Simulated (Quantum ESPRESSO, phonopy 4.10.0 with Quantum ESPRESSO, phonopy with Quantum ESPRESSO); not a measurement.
# WSe2, 3 layers: zone-centre modes from displaced atoms

Is this structure of WSe2, 3 layers stable at the zone centre?

Method: DFT PBEsol+D3(BJ), plane waves, GBRV ultrasoft pseudopotentials (first level), in Quantum ESPRESSO 7.5.

### Step 1. Starting point

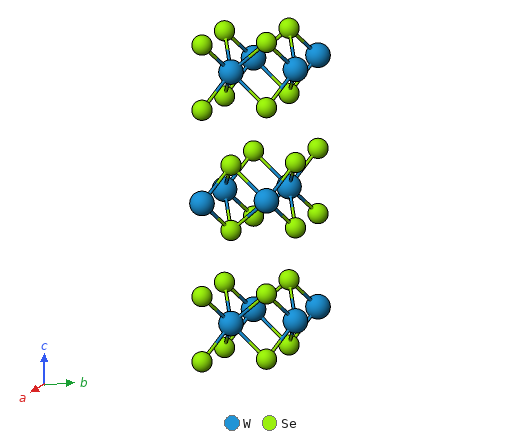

Start, viewed slightly off an axis; tungsten blue, selenium green. 2×2×1 cells are drawn.

The cell holds 9 atoms: 3 W and 6 Se. Its edges and angles: a = 3.280 Å, b = 3.280 Å, c = 31.320 Å, α = 90.0°, β = 90.0°, γ = 120.0°. Vacuum lies along c.

Coordinates:

```xyz
9
Lattice="1.6400 -2.8406 0.0000 1.6400 2.8406 0.0000 0.0000 0.0000 31.3200" Properties=species:S:1:pos:R:3
W     1.6400    0.9469    9.1800
W     1.6400   -0.9469   15.6600
W     1.6400    0.9469   22.1400
Se    1.6400   -0.9469   10.8600
Se    1.6400   -0.9469    7.5000
Se    1.6400    0.9469   17.3400
Se    1.6400    0.9469   13.9800
Se    1.6400   -0.9469   23.8200
Se    1.6400   -0.9469   20.4600
```

### Step 2. Relaxing the cell, Quantum ESPRESSO PBEsol+D3(BJ)

A level has its own equilibrium cell, which is sought here; levels that aren't relaxed below take the first one's cell. Plane waves with GBRV ultrasoft potentials: the basis doesn't move with the atoms and converges with the cutoff.

Input file relax.py:

```python
import os
import numpy as np
from ase.io import read, write
from ase.calculators.espresso import Espresso, EspressoProfile
from ase.constraints import FixSymmetry
from ase.optimize import BFGS
from ase.filters import FrechetCellFilter

def calculator(label):
    return Espresso(profile=EspressoProfile(command='mpirun -n 4 pw.x -nk 4', pseudo_dir=os.path.abspath('pseudo')), directory=label,
                    pseudopotentials={'W': 'W.upf', 'Se': 'Se.upf'}, kpts=(9, 9, 1),
                    input_data=dict(ecutwfc=54.0, ecutrho=324.0, occupations='smearing', smearing='gaussian', degauss=0.002, conv_thr=1e-10,
                                    mixing_beta=0.7, electron_maxstep=200, tprnfor=True, tstress=True, disk_io='none', vdw_corr='dft-d3', dftd3_version=4))

atoms = read('POSCAR')
atoms.set_constraint(FixSymmetry(atoms, symprec=1e-3))
atoms.calc = calculator('relax')
opt = BFGS(FrechetCellFilter(atoms, mask=[1, 1, 0, 0, 0, 1]), trajectory='relax.traj')
if not opt.run(fmax=0.002, steps=80):
    raise RuntimeError('relaxation not converged')
print('cell', atoms.cell.cellpar().round(4), 'volume per atom', round(atoms.get_volume() / len(atoms), 4))
```

Input file POSCAR:

```
W  Se
 1.0000000000000000
     1.6399999999999999   -2.8405633244129582    0.0000000000000000
     1.6399999999999999    2.8405633244129582    0.0000000000000000
     0.0000000000000000    0.0000000000000000   31.3200000000000003
 W   Se 
   3   6
Direct
  0.3333333333333333  0.6666666666666666  0.2931034482758620
  0.6666666666666666  0.3333333333333333  0.5000000000000000
  0.3333333333333333  0.6666666666666666  0.7068965517241380
  0.6666666666666666  0.3333333333333333  0.3467432950191571
  0.6666666666666666  0.3333333333333333  0.2394636015325671
  0.3333333333333333  0.6666666666666666  0.5536398467432950
  0.3333333333333333  0.6666666666666666  0.4463601532567050
  0.6666666666666666  0.3333333333333333  0.7605363984674330
  0.6666666666666666  0.3333333333333333  0.6532567049808430
```

The run is started by

```console
$ python relax.py
```

The program printed:

```text
[banners, grids, parts of the stress and lines that vanish by symmetry left out]
[clock times left out]
Step          Energy          fmax
BFGS:    0   -10035.429459        0.483937
BFGS:    1   -10035.438176        0.437121
BFGS:    2   -10035.462114        0.231960
BFGS:    3   -10035.466440        0.246458
[...]
BFGS:   17   -10035.522237        0.002040
BFGS:   18   -10035.522238        0.000174
cell [  3.2387   3.2387  31.32    90.      90.     120.    ] volume per atom 31.6124
```

Wall time 29 min (4 MPI ranks of Arm Neoverse V2, shared host).

Step by step:

```tsv
step	energy less that of the first step (eV)	largest force (eV/Å)	volume (Å³)
1	0.0000	0.2481	291.81
2	-0.0087	0.1772	291.36
3	-0.0327	0.2320	288.70
4	-0.0370	0.2465	288.11
5	-0.0599	0.1798	283.64
6	-0.0616	0.0892	283.32
7	-0.0620	0.0556	283.39
8	-0.0623	0.0586	283.44
9	-0.0635	0.1209	283.58
10	-0.0659	0.1996	283.77
11	-0.0712	0.2979	284.09
12	-0.0795	0.3471	284.48
13	-0.0873	0.2876	284.73
14	-0.0920	0.1007	284.71
15	-0.0926	0.0493	284.52
16	-0.0927	0.0324	284.47
17	-0.0928	0.0069	284.48
18	-0.0928	0.0020	284.50
19	-0.0928	0.0002	284.51
```

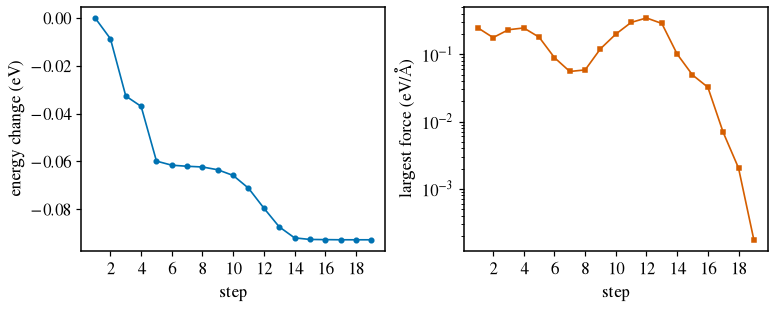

Energy and largest force along the relaxation.

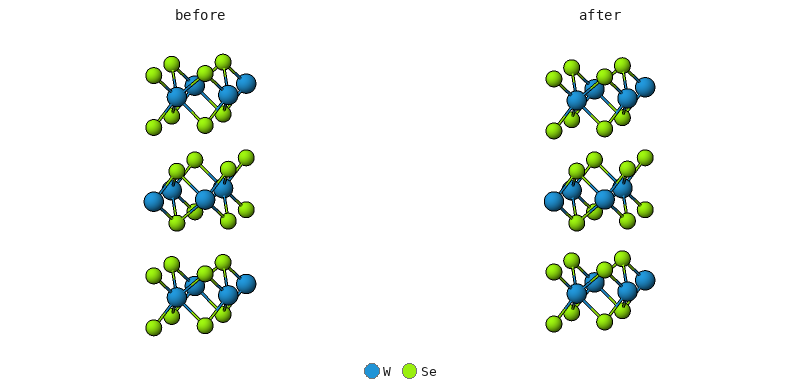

The structure before and after the relaxation, drawn at the same scale.

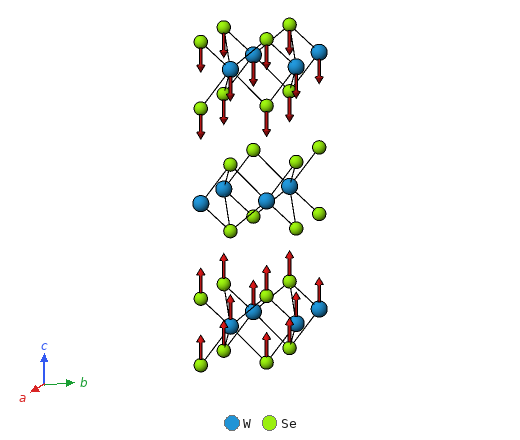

Displacements in the relaxation, exaggerated, measured against the changing cell; the longest in the cell stands for 0.24 Å. 2×2×1 cells are drawn.

```tsv
cell as run	before	after	change
a (Å)	3.280	3.239	-1.3 %
b (Å)	3.280	3.239	-1.3 %
```

The atoms that moved most (Å, along periodic axes as changes of fractional coordinates times the final cell, across vacuum about the mean position):

```tsv
atom	dx	dy	dz	length
Se9	0.000	0.000	-0.236	0.236
Se4	0.000	0.000	0.236	0.236
W1	0.000	0.000	0.234	0.234
W3	0.000	0.000	-0.234	0.234
Se5	0.000	0.000	0.232	0.232
Se8	0.000	0.000	-0.232	0.232
```

The relaxed structure:

```cif
data_structure
_symmetry_space_group_name_H-M 'P 1'
_symmetry_Int_Tables_number 1
_cell_length_a 3.2387
_cell_length_b 3.2387
_cell_length_c 31.3200
_cell_angle_alpha 90.000
_cell_angle_beta 90.000
_cell_angle_gamma 120.000
_cell_volume 284.51
loop_
_atom_site_label
_atom_site_type_symbol
_atom_site_fract_x
_atom_site_fract_y
_atom_site_fract_z
_atom_site_occupancy
W1 W 0.33333 0.66667 0.30057 1
W2 W 0.66667 0.33333 0.50000 1
W3 W 0.33333 0.66667 0.69943 1
Se4 Se 0.66667 0.33333 0.35429 1
Se5 Se 0.66667 0.33333 0.24688 1
Se6 Se 0.33333 0.66667 0.55368 1
Se7 Se 0.33333 0.66667 0.44632 1
Se8 Se 0.66667 0.33333 0.75312 1
Se9 Se 0.66667 0.33333 0.64571 1
```

Worked out from the results:

* area per atom: 1.009 Å²

The cutoff is raised for this step, since the stress converges more slowly than the forces and a low one would shrink the cell.

### Step 3. Forces on displaced atoms, Quantum ESPRESSO PBEsol+D3(BJ) (own cell)

At the zone centre all cells move alike, so single atoms of the unit cell are moved, by 0.02 Å along the few directions that symmetry leaves unlike.

Input file forces.py:

```python
import os
import numpy as np
from ase.io import read, write
from ase.calculators.espresso import Espresso, EspressoProfile
from glob import glob

def calculator(label):
    return Espresso(profile=EspressoProfile(command='mpirun -n 4 pw.x -nk 4', pseudo_dir=os.path.abspath('pseudo')), directory=label,
                    pseudopotentials={'W': 'W.upf', 'Se': 'Se.upf'}, kpts=(9, 9, 1),
                    input_data=dict(ecutwfc=40.0, ecutrho=240.0, occupations='smearing', smearing='gaussian', degauss=0.002, conv_thr=1e-10,
                                    mixing_beta=0.7, electron_maxstep=200, tprnfor=True, tstress=False, disk_io='none', vdw_corr='dft-d3', dftd3_version=4))

forces = []
for name in sorted(glob('POSCAR-*')):
    atoms = read(name, format='vasp')
    atoms.calc = calculator(name.replace('POSCAR', 'disp'))
    forces.append(atoms.get_forces())
    print(name, 'energy', round(atoms.get_potential_energy(), 6), 'eV  largest force', round(float(abs(forces[-1]).max()), 5), 'eV/A', flush=True)
np.save('forces.npy', np.array(forces))
```

Input file POSCAR:

```
W  Se
 1.0000000000000000
     1.6193615306512521   -2.8048164469104742    0.0000000000000000
     1.6193615306512521    2.8048164469104742    0.0000000000000000
     0.0000000000000000    0.0000000000000000   31.3200000000000003
 W   Se 
   3   6
Direct
  0.3333333333333332  0.6666666666666666  0.3005699000000000
  0.6666666666666666  0.3333333333333333  0.5000000000000000
  0.3333333333333332  0.6666666666666666  0.6994301000000001
  0.6666666666666666  0.3333333333333333  0.3542921000000001
  0.6666666666666666  0.3333333333333333  0.2468788000000000
  0.3333333333333332  0.6666666666666666  0.5536811000000000
  0.3333333333333332  0.6666666666666666  0.4463189000000000
  0.6666666666666666  0.3333333333333333  0.7531212000000000
  0.6666666666666666  0.3333333333333333  0.6457079000000000
```

Input file displace.py:

```python
import phonopy
from phonopy.interface.calculator import read_crystal_structure, write_supercells_with_displacements

cell, info = read_crystal_structure('POSCAR', interface_mode='vasp')
ph = phonopy.Phonopy(cell, supercell_matrix=[1, 1, 1], primitive_matrix='P')
ph.generate_displacements(distance=0.02, is_diagonal=False)
write_supercells_with_displacements('vasp', ph.supercell, ph.supercells_with_displacements)
ph.save('phonopy_disp.yaml')
print(len(ph.supercells_with_displacements), 'displaced supercells of', len(ph.supercell), 'atoms')
```

The run is started by

```console
$ python displace.py
$ python forces.py
```

The program printed:

```text
[banners, grids, parts of the stress and lines that vanish by symmetry left out]
POSCAR-001 energy -10035.287029 eV  largest force 0.3385 eV/A
POSCAR-002 energy -10035.284818 eV  largest force 0.61007 eV/A
[...]
POSCAR-013 energy -10035.287659 eV  largest force 0.32932 eV/A
POSCAR-014 energy -10035.287331 eV  largest force 0.35627 eV/A
```

Wall time 24 min (4 MPI ranks).

The largest force components lie between 0.16 and 0.61 eV/Å. The forces are taken at 40 Ry, well under the cutoff of the relaxation, so they carry a larger basis error.

### Step 4. Force constants by phonopy, Quantum ESPRESSO PBEsol+D3(BJ) (own cell)

Forces over shifts give the constants, symmetry fills in the rest, and the drift of the forces is removed so that the acoustic modes vanish at Γ.

Input file phonons.py:

```python
import numpy as np
import phonopy

ph = phonopy.load('phonopy_disp.yaml', produce_fc=False, is_nac=False)
f = np.load('forces.npy')
ph.forces = f - f.mean(axis=1, keepdims=True)
ph.produce_force_constants()
ph.symmetrize_force_constants()
ph.run_qpoints([[0, 0, 0]])
print('THz', np.round(ph.qpoints.frequencies[0], 3))
ph.set_irreps([0, 0, 0], degeneracy_tolerance=0.05)
ph.show_irreps()
```

The run is started by

```console
$ python phonons.py
```

The program printed:

```text
THz [-0.    -0.     0.     0.47   0.47   0.782  0.834  0.834  1.362  5.248
  5.248  5.275  5.275  5.319  5.319  7.457  7.457  7.474  7.474  7.475
  7.475  7.503  7.559  7.659  9.333  9.37   9.382]

-------------------------------
  Irreducible representations
-------------------------------
q-point: [0. 0. 0.]
Point group: -6m2
Point group at q-point: -6m2

Original rotation matrices:

     1         2         3         4         5         6
 --------  --------  --------  --------  --------  --------
  1  0  0  -1  1  0   0 -1  0   1  0  0  -1  1  0   0 -1  0
  0  1  0  -1  0  0   1 -1  0   0  1  0  -1  0  0   1 -1  0
  0  0  1   0  0 -1   0  0  1   0  0 -1   0  0  1   0  0 -1

     7         8         9        10        11        12
 --------  --------  --------  --------  --------  --------
  0 -1  0   1  0  0  -1  1  0   0 -1  0   1  0  0  -1  1  0
 -1  0  0   1 -1  0   0  1  0  -1  0  0   1 -1  0   0  1  0
  0  0 -1   0  0  1   0  0 -1   0  0  1   0  0 -1   0  0  1

Transformation matrix:

 1.000  0.000  0.000
 0.000  1.000  0.000
 0.000  0.000  1.000

Rotation matrices after transformation matrix:

     E        S3        C3        sgh       C3        S3
 --------  --------  --------  --------  --------  --------
  1  0  0  -1  1  0   0 -1  0   1  0  0  -1  1  0   0 -1  0
  0  1  0  -1  0  0   1 -1  0   0  1  0  -1  0  0   1 -1  0
  0  0  1   0  0 -1   0  0  1   0  0 -1   0  0  1   0  0 -1

    C'2       sgv       C'2       sgv       C'2       sgv
 --------  --------  --------  --------  --------  --------
  0 -1  0   1  0  0  -1  1  0   0 -1  0   1  0  0  -1  1  0
 -1  0  0   1 -1  0   0  1  0  -1  0  0   1 -1  0   0  1  0
  0  0 -1   0  0  1   0  0 -1   0  0  1   0  0 -1   0  0  1

Character table:

  1 (  -0.000): Not found. Try adjusting tolerance value in IRREPS.
    ( 3,   0.0) ( 2, 180.0) ( 0,   0.0) ( 1,   0.0) ( 0,   0.0) ( 2, 180.0)
    ( 1, 180.0) ( 1,   0.0) ( 1, 180.0) ( 1,   0.0) ( 1, 180.0) ( 1,   0.0)

  4 (   0.470): E''
    ( 2,   0.0) ( 1,   0.0) ( 1, 180.0) ( 2, 180.0) ( 1, 180.0) ( 1,   0.0)
    ( 0,   0.0) ( 0,   0.0) ( 0,   0.0) ( 0,   0.0) ( 0,   0.0) ( 0,   0.0)

  6 (   0.782): A1'
    ( 1,   0.0) ( 1,   0.0) ( 1,   0.0) ( 1,   0.0) ( 1,   0.0) ( 1,   0.0)
    ( 1,   0.0) ( 1,   0.0) ( 1,   0.0) ( 1,   0.0) ( 1,   0.0) ( 1,   0.0)

  7 (   0.834): E'
    ( 2,   0.0) ( 1, 180.0) ( 1, 180.0) ( 2,   0.0) ( 1, 180.0) ( 1, 180.0)
    ( 0,   0.0) ( 0,   0.0) ( 0,   0.0) ( 0,   0.0) ( 0,   0.0) ( 0,   0.0)

  9 (   1.362): A2''
    ( 1,   0.0) ( 1, 180.0) ( 1,   0.0) ( 1, 180.0) ( 1,   0.0) ( 1, 180.0)
    ( 1, 180.0) ( 1,   0.0) ( 1, 180.0) ( 1,   0.0) ( 1, 180.0) ( 1,   0.0)

 10 (   5.248): Not found. Try adjusting tolerance value in IRREPS.
    ( 6,   0.0) ( 1,   0.0) ( 3, 180.0) ( 2, 180.0) ( 3, 180.0) ( 1,   0.0)
    ( 0,   0.0) ( 0,   0.0) ( 0,   0.0) ( 0,   0.0) ( 0,   0.0) ( 0,   0.0)

 16 (   7.457): Not found. Try adjusting tolerance value in IRREPS.
    ( 7,   0.0) ( 0,   0.0) ( 2, 180.0) ( 3,   0.0) ( 2, 180.0) ( 0,   0.0)
    ( 1,   0.0) ( 1,   0.0) ( 1,   0.0) ( 1,   0.0) ( 1,   0.0) ( 1,   0.0)

 23 (   7.559): A2''
    ( 1,   0.0) ( 1, 180.0) ( 1,   0.0) ( 1, 180.0) ( 1,   0.0) ( 1, 180.0)
    ( 1, 180.0) ( 1,   0.0) ( 1, 180.0) ( 1,   0.0) ( 1, 180.0) ( 1,   0.0)

 24 (   7.659): A1'
    ( 1,   0.0) ( 1,   0.0) ( 1,   0.0) ( 1,   0.0) ( 1,   0.0) ( 1,   0.0)
    ( 1,   0.0) ( 1,   0.0) ( 1,   0.0) ( 1,   0.0) ( 1,   0.0) ( 1,   0.0)

 25 (   9.333): Not found. Try adjusting tolerance value in IRREPS.
    ( 3,   0.0) ( 1, 180.0) ( 3,   0.0) ( 1, 180.0) ( 3,   0.0) ( 1, 180.0)
    ( 1, 180.0) ( 3,   0.0) ( 1, 180.0) ( 3,   0.0) ( 1, 180.0) ( 3,   0.0)
```

Worked out from the results:

| Item | Value |
| --- | --- |
| highest optical zone-centre mode (no LO-TO term) | 313.0 cm⁻¹ |
| lowest optical zone-centre mode | 15.68 cm⁻¹ |

No LO-TO term; unit eigenvectors of the mass-weighted matrix. Modes at Γ, with each element's share of the kinetic energy:

```tsv
mode	frequency (cm⁻¹)	W %	Se %
1	0.0	54	46
2	0.0	54	46
3	0.0	54	46
4	15.7	54	46
5	15.7	54	46
6	26.1	54	46
7	27.8	54	46
8	27.8	54	46
9	45.4	55	45
10	175.1	0	100
11	175.1	0	100
12	175.9	0	100
13	175.9	0	100
14	177.4	0	100
15	177.4	0	100
16	248.8	46	54
17	248.8	46	54
18	249.3	46	54
19	249.3	46	54
20	249.3	46	54
21	249.3	46	54
22	250.3	0	100
23	252.1	0	100
24	255.5	0	100
25	311.3	46	54
26	312.5	46	54
27	313.0	45	55
```

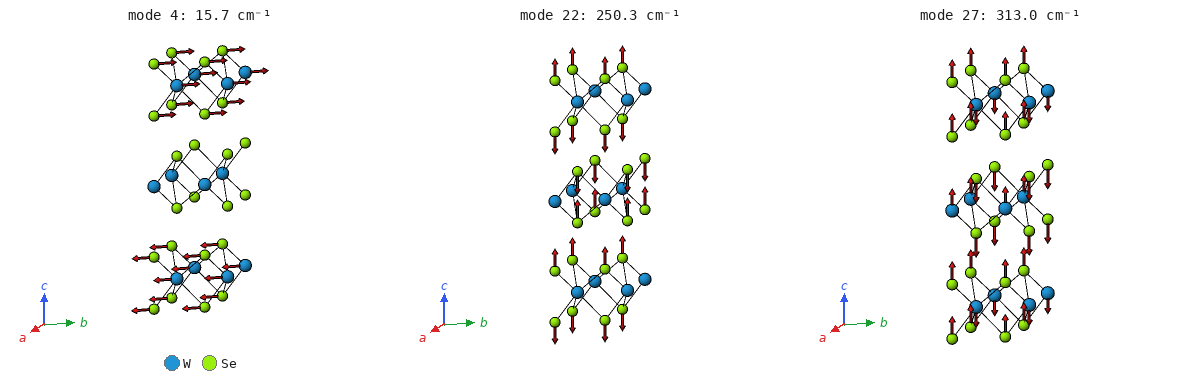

Displacement patterns of modes 4, 22 and 27 at Γ; arrows are exaggerated. 2×2×1 cells are drawn.

The lowest optical mode at Γ lies at 16 cm⁻¹. The 6 lowest optical modes, in which whole layers slide or breathe, lie at 16, 26, 28 and 45 cm⁻¹.

### Step 5. The level's own cell, Quantum ESPRESSO PBEsol+D2

A level has its own equilibrium cell, which is sought here; levels that aren't relaxed below take the first one's cell. Plane waves with GBRV ultrasoft potentials: the basis doesn't move with the atoms and converges with the cutoff.

The potential files stay those of the level before.

This step: DFT PBEsol+D2, plane waves, GBRV ultrasoft pseudopotentials (Quantum ESPRESSO 7.5).

Edit relax.py of step 2 so:

```diff
@@ -12,3 +12,3 @@
                     input_data=dict(ecutwfc=54.0, ecutrho=324.0, occupations='smearing', smearing='gaussian', degauss=0.002, conv_thr=1e-10,
-                                    mixing_beta=0.7, electron_maxstep=200, tprnfor=True, tstress=True, disk_io='none', vdw_corr='dft-d3', dftd3_version=4))
+                                    mixing_beta=0.7, electron_maxstep=200, tprnfor=True, tstress=True, disk_io='none', vdw_corr='grimme-d2'))
```

POSCAR is that of step 3.

The run is started by

```console
$ python relax.py
```

The program printed:

```text
[banners, grids, parts of the stress and lines that vanish by symmetry left out]
[clock times left out]
Step          Energy          fmax
BFGS:    0   -10036.193064        0.240474
BFGS:    1   -10036.195361        0.235661
BFGS:    2   -10036.211018        0.227908
BFGS:    3   -10036.215171        0.178533
[...]
BFGS:   18   -10036.221268        0.002422
BFGS:   19   -10036.221269        0.000415
cell [  3.2737   3.2737  31.32    90.      90.     120.    ] volume per atom 32.2997
```

Elapsed: 32 min, on 4 MPI ranks; 2.2 h of CPU time.

Relaxation path:

```tsv
step	energy less that of the first step (eV)	largest force (eV/Å)	volume (Å³)
1	0.0000	0.1053	284.51
2	-0.0023	0.0839	284.73
3	-0.0180	0.2279	287.45
4	-0.0221	0.1785	288.58
5	-0.0266	0.1255	290.19
6	-0.0275	0.0721	290.50
7	-0.0279	0.0403	290.60
8	-0.0279	0.0175	290.59
9	-0.0279	0.0061	290.59
10	-0.0279	0.0073	290.60
11	-0.0279	0.0108	290.61
12	-0.0280	0.0186	290.62
13	-0.0280	0.0279	290.64
14	-0.0281	0.0339	290.66
15	-0.0281	0.0285	290.68
16	-0.0282	0.0132	290.69
17	-0.0282	0.0091	290.69
18	-0.0282	0.0059	290.69
19	-0.0282	0.0024	290.70
20	-0.0282	0.0004	290.70
```

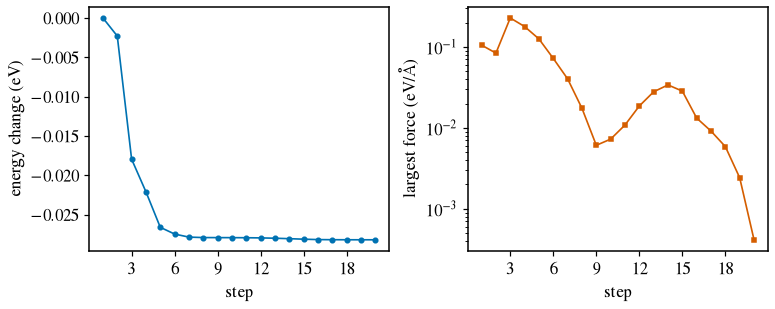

Energy and largest force along the relaxation.

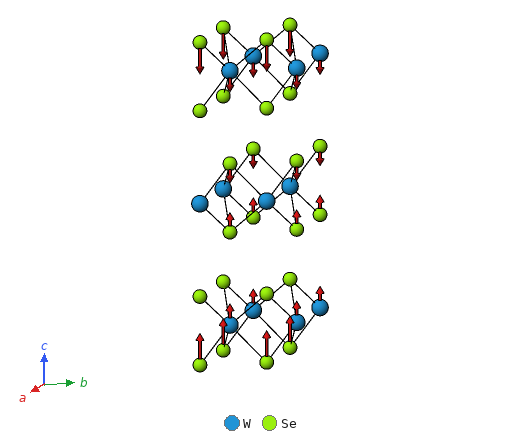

Displacements in the relaxation, exaggerated, measured against the changing cell; the longest in the cell stands for 0.03 Å. 2×2×1 cells are drawn.

```tsv
cell as run	before	after	change
a (Å)	3.239	3.274	+1.1 %
b (Å)	3.239	3.274	+1.1 %
```

The atoms that moved most (Å, along periodic axes as changes of fractional coordinates times the final cell, across vacuum about the mean position):

```tsv
atom	dx	dy	dz	length
Se8	0.000	0.000	-0.034	0.034
Se5	0.000	0.000	0.034	0.034
W3	0.000	0.000	-0.019	0.019
W1	0.000	0.000	0.019	0.019
Se6	0.000	0.000	-0.018	0.018
Se7	0.000	0.000	0.018	0.018
```

Final coordinates:

```
CELL_PARAMETERS angstrom
1.63687 -2.83514 0.00000
1.63687 2.83514 0.00000
0.00000 0.00000 31.32000
ATOMIC_POSITIONS crystal
W 0.33333 0.66667 0.30118
W 0.66667 0.33333 0.50000
W 0.33333 0.66667 0.69882
Se 0.66667 0.33333 0.35430
Se 0.66667 0.33333 0.24795
Se 0.33333 0.66667 0.55310
Se 0.33333 0.66667 0.44690
Se 0.66667 0.33333 0.75205
Se 0.66667 0.33333 0.64570
```

Numbers from this step:

```yaml
area_per_atom: 1.031 Å²
```

The cutoff is raised for this step, since the stress converges more slowly than the forces and a low one would shrink the cell.

(Part 1 of 2 ends here.)

[Host names and launcher messages were left out of these logs when they were recorded.]

[Logs are printed without paths, hosts, clocks, repeated set-up lines and the standing remarks that a program may print on its own settings, such as how far it seeks lower states.]

[Hosts, paths, dates, database ids (printed as entryN), source tags and the programs' standing remarks are cut or masked in the printed files.]
